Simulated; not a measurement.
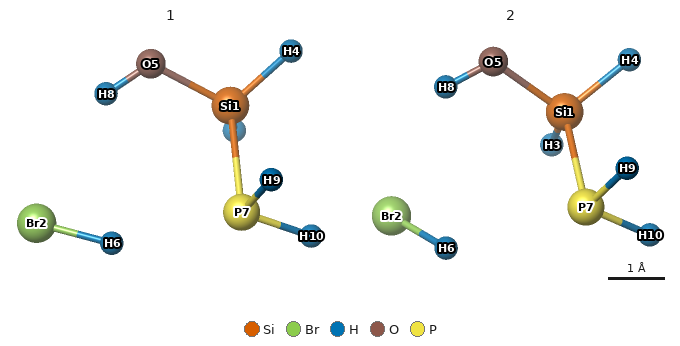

Two geometries of SiPH₆OBr, drawn at one scale. One is the start of a relaxation, the other its converged end. Style: ball-and-stick. Shown at a tilt.

Method: RKS PBE0/def2-SVP. Settings: no spin polarisation; force threshold 0.03 eV/Å; at most 50 steps.

### Which of the two is the end point?

Structure 1 is the relaxed one. The run was meant to prepare an end point of a later path (reaction) calculation, from a guessed geometry; whether the relaxed structure still is that end point isn't judged here. The largest move after the best rigid fit is that of Br2, 0.72 Å. Largest moves by element: Br 0.72 Å, H 0.50 Å, O 0.25 Å, P 0.24 Å, Si 0.17 Å. Some distances before and after: Si1–P7 2.209 → 2.277 Å, Br2–H6 1.479 → 1.449 Å, Si1–H3 1.504 → 1.496 Å, Si1–H4 1.492 → 1.487 Å. Among the angles between lasting bonds that change: Si1–O5–H8 114.6° → 116.6°. The energy falls by 2.87 kcal/mol in 11 geometry steps. The largest force component goes from 0.84 to 0.015 eV/Å. The run took 33 s on 2 threads of Arm Neoverse V2, on a shared host, peak memory 0.27 GiB.

Limits of the set-up: the start holds two separate molecules, 2.6 Å apart at their closest, whose relative position is a soft coordinate and is computed without a dispersion correction.
